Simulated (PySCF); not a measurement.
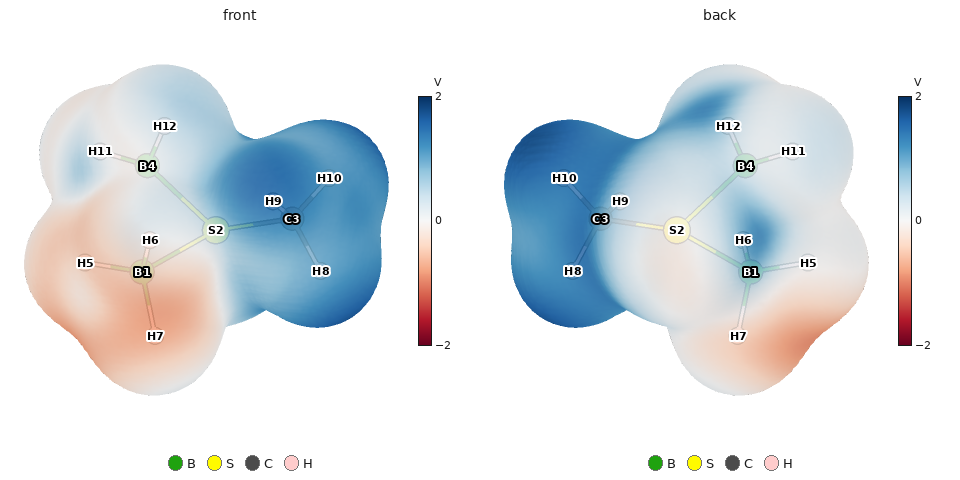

Figure. CH8B2S (mu-SMe-B2H5). The molecular electrostatic potential painted on the density surface at 0.004 e/bohr³, seen from the front and from behind; the colour scale runs from red (negative) to blue (positive).

Geometry: PBE0-D3(BJ)/def2-SVP.

Method: PBE0/pcSseg-1, SCF density, gas phase, non-relativistic (PySCF).

```xyz
12

B     0.3920    0.7416    1.1295
S    -1.0985    0.1570   -0.0575
C    -0.6676   -1.5750   -0.3520
B     0.2348    1.1215   -0.8912
H     0.3604    1.9582    1.0647
H     1.3953    0.1975    0.6974
H     0.1241    0.3670    2.2492
H    -1.0218   -2.1651    0.5030
H     0.4219   -1.6690   -0.4467
H    -1.1650   -1.9137   -1.2700
H    -0.0292    2.2729   -1.1047
H     1.0535    0.5071   -1.5218
```

Which sites attract a positive test charge, and which a negative one?

A positive charge is drawn to the negative regions and a negative charge to the positive ones. The most negative region (about −0.9 V) lies over H7, the most positive (about +1.7 V) over H8 and H10.

How polar is the molecule by this calculation?

Its dipole moment is 2.95 D.

The PBE0/pcSseg-1 NMR shielding run behind this (12 atoms in its input) took 17 s of wall time on one thread of Arm Neoverse N1, with a peak memory of 0.54 GiB. The host was shared with other jobs.
